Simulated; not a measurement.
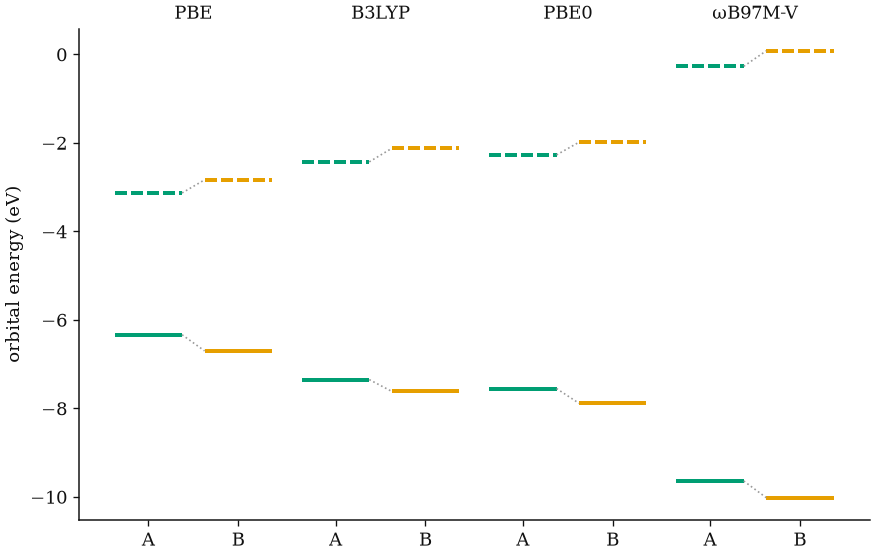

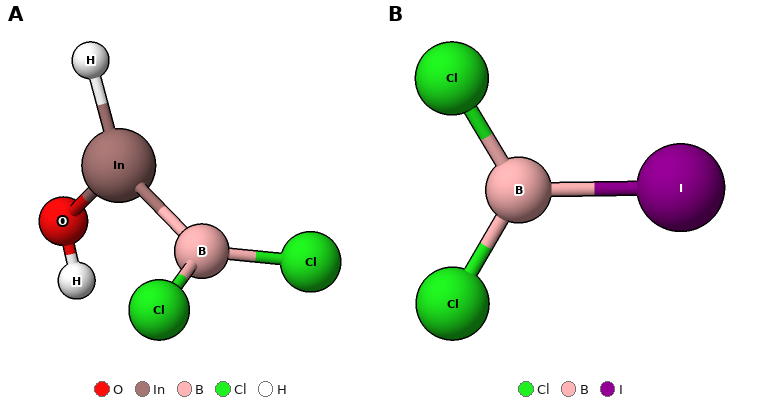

One change: A, InBH₂OCl₂ (SMILES [OH][InH][B](Cl)Cl), becomes B, BICl₂ (SMILES ClB(Cl)I). InH₂O (bound through In) on B is replaced by I. HOMO (solid) and LUMO (dashed) computed in def2-TZVPP at PBE0-D4/def2-TZVP geometries, both minima by their frequencies, gas phase. Empty levels above zero depend strongly on the basis.

### What does the change do to HOMO and LUMO?

PBE: the HOMO falls by 0.36 eV, the LUMO rises by 0.30 eV, and the separation goes from 3.21 to 3.87 eV. B3LYP: the HOMO falls by 0.27 eV, the LUMO rises by 0.31 eV, and the separation goes from 4.92 to 5.49 eV. PBE0: the HOMO falls by 0.33 eV, the LUMO rises by 0.29 eV, and the separation goes from 5.28 to 5.90 eV. ωB97M-V: the HOMO falls by 0.38 eV, the LUMO rises by 0.35 eV, and the separation goes from 9.37 to 10.10 eV.

### Do the functionals agree on the effect?

They agree on the direction for both levels; the HOMO shift lies between −0.38 and −0.27 eV and the LUMO shift between 0.29 and 0.35 eV, while the separations themselves differ by up to 6.2 eV between functionals.

Note: core potentials past krypton; spin-orbit coupling is left out, and with In and I it can shift these values; one conformer of each flexible molecule.
